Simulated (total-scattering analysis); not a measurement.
# The surroundings of an atom in liquid Al₂O₃

Liquid Al₂O₃ at 2880 K, in a periodic box of 70 atoms; ab initio molecular dynamics, DFT, PBE, plane waves, PAW, Nose-Hoover chain, no spin, fixed volume, run in the unnamed code. The density is 2.85 g/cm³, the mean pressure 2.9 GPa. All curves are averages over 1.5 ps. Such a short run of a small cell gives bond lengths well, but not slow rearrangements or the number of rare bonds. It starts from the last frame of a classical run.

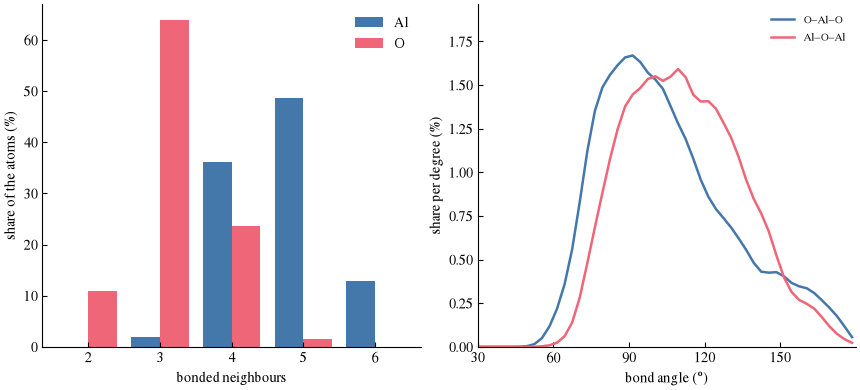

Two atoms count as bonded up to 2.70 Å for Al–O, the first minimum of their pair function; no other pairs are counted. 49 % of the Al atoms have five neighbours (4.74 on average). 64 % of the O atoms have three neighbours (3.16 on average). The O–Al–O angle is most common between 76° and 106°. The Al–O–Al angle is most common between 88° and 124°.

Values given without a source come from calculations.

Run time: 1.5 h on 4 threads of Arm Neoverse V1, shared host (unnamed code, dynamics of 1310 steps, PBE, Al2O3, 70 atoms, k-mesh 1×1×1, cutoff 420 eV).
